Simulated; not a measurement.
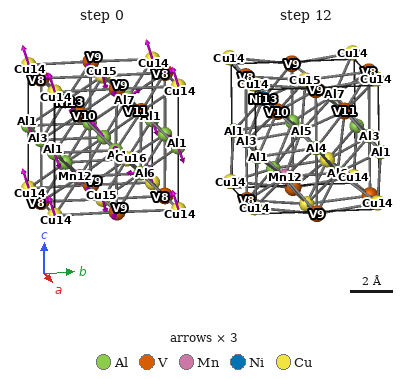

The structure of crystalline MnAl7V4Cu3Ni (a generated structure, set up in P1) (coarse preliminary run) before (left) and after (right) a relaxation, at one scale. The purple arrows give the displacements (the part carried along by the change of the cell is left out), 3 times their true length.

The picture is a ball-and-stick view of the cell of the calculation, seen slightly off an axis.

Case: elements placed on the bcc lattice at random.

Theory: DFT PBE, scalar-relativistic, plane waves, PAW. Settings: plane-wave cutoff 420 eV; k-point mesh 2 × 2 × 2; occupations gaussian; smearing width 0.1 eV; mesh shifted by (0.5, 0.5, 0.5); collinear spin; cell and atoms relaxed; force threshold 0.04 eV/Å; at most 50 steps.

> Describe what moved and what it gained.

After 11 accepted moves (12 points after the start) the energy has fallen by 75.7 meV per atom. Largest force component: 1.2 eV/Å at the start, 0.023 eV/Å at the end. The pressure goes from −4.59 to −0.02 GPa. The SCF was repeated once at an unchanged geometry on a basis and grid sized afresh for the cell, which shifted the energy by 0.2 meV per atom at most. An Al atom moves most relative to the cell: 0.39 Å roughly along [1 2 −3]. Largest moves by element: Al 0.39 Å, Cu 0.35 Å, V 0.27 Å, Ni 0.24 Å, Mn 0.20 Å. The drawn cell changes as follows: a 6.108 → 5.857 Å (−4.1 %), b 6.108 → 6.089 Å (−0.3 %), c 6.108 → 6.140 Å (+0.5 %), α 90.0° → 91.1°, γ 90.0° → 91.0°; the volume changes by −4.0 %. Near-neighbour distances that change, for instance: Al–Cu 3.098 → 2.520 Å, Al–Cu 3.049 → 2.525 Å, Al–Ni 3.022 → 2.563 Å, Al–Mn 3.021 → 2.626 Å. New near contacts form: Al–Cu (3.05 → 2.52 Å), Al–Cu (3.10 → 2.52 Å). The space group stays P1 (No. 1). The run may lie on a higher electronic state than the lowest, so the end point isn't shown to be the ground-state structure.

Limits of the set-up: the k-point mesh may be coarse for a cell with partly filled bands.

Timing: the PBE cell relaxation behind this (16 atoms in its input) took 13 min on 4 threads of Intel Xeon at 2.5 GHz (Skylake/Cascade Lake), with a peak memory of 1.2 GiB. Command: `dft run input.yaml --threads 4 --pin off --max-ram 9216MiB --backend cpu --events-out ev --progress --plain --runs-dir out`. The host was shared with other jobs. The program was a development build.
